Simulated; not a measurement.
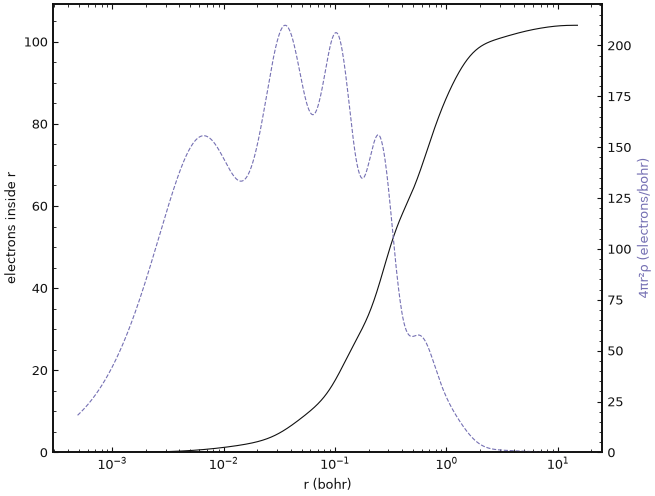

System: Lr⁻ (Z = 103, 104 electrons), configuration [Rn] 5f14 7s2 7p2. It sits in a hard spherical wall of radius 15 bohr. Level of theory: scalar-relativistic Kohn-Sham, PBE, spin-unpolarised, spherical densities, point nucleus. Computed with the in-house radial solver.

```
Z 103
configuration [Rn] 5f14 7s2 7p2 6d0 6f0
relativity scalar-relativistic
functional pbe,pbe
spin unpolarised
nucleus point
wall 15 bohr
c 137.035999084
```

The plot shows the number of electrons inside radius r (solid) and the radial density 4πr²ρ (dashed).

> Describe it and give its main numbers.

The count levels off at 104 electrons. Half of them lie within 0.330 bohr, 90 % within 1.36 bohr and 99 % within 5.99 bohr. The radial density has minima at 0.0142, 0.0630, 0.176 and 0.489 bohr, where the count stands at 1.8, 10.7, 30.2 and 63.3; these part the shells that the density resolves.

Cost: the run behind this took 0.28 s on one thread (processor not recorded).
